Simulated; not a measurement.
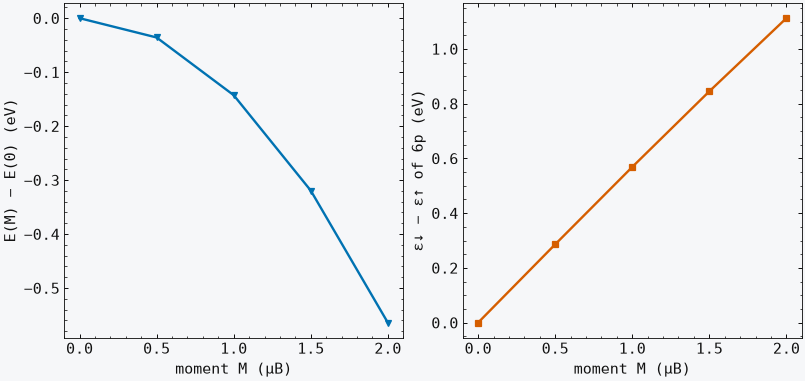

For At⁺ in [Xe] 4f14 5d10 6s2 6p4, the spin moment of the 6p shell is fixed at a series of values. Computed with the in-house radial solver: scalar-relativistic Kohn-Sham, BLYP, spin-polarised, spherical densities, finite nucleus. The plot shows the energy and the exchange splitting.

> Describe both curves.

The energy falls with the moment, to −0.564 eV at M = 2 μB, the largest moment run, in line with Hund's first rule (at fractional spins the functional's fractional-spin error adds to the fall). A fit E = −I M²/4 gives an exchange integral I of about 0.57 eV, and the exchange splitting grows nearly in proportion to M, to 1.11 eV (0.56 eV per μB).

Run times: 5 timed runs behind this needed 0.37 to 0.39 s of wall time each (median 0.39 s), on one thread (processor not recorded).
